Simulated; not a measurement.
# The crystal structure of GeF₂

GeF₂, cubic, space group Fm3̄m (No. 225); a = 5.380 Å. This is the relaxed structure, by LDA.

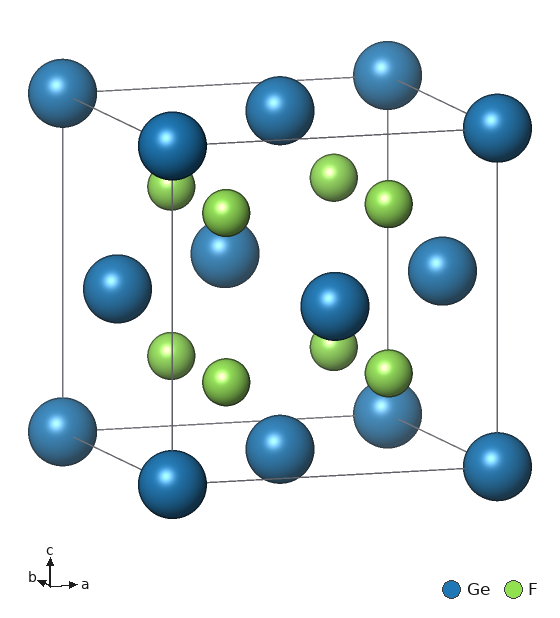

An atom on a face belongs half to this cell, one on an edge a quarter and one at a corner an eighth, since the neighbouring cells share it. That gives:

| element | place | drawn | share of each | atoms |
| --- | --- | --- | --- | --- |
| Ge | at a corner | 8 | 1/8 | 1 |
| Ge | on a face | 6 | 1/2 | 3 |
| F | inside | 8 | 1 | 8 |

So the cell holds 4 Ge and 8 F, which is four formula units of GeF₂.

Its volume is 155.71 Å³ and the atoms in it weigh 442.51 u, so the density is 442.51 × 1.6605 / 155.71 = 4.72 g/cm³.

The structure was constructed for the calculation and doesn't come from an experiment.

Cost of the run (cell relaxation, LDA, GeF2, 3 atoms, k-mesh 8×8×8, cutoff 420 eV): 2.3 s of wall time on 2 threads of Arm Neoverse V1, shared host.
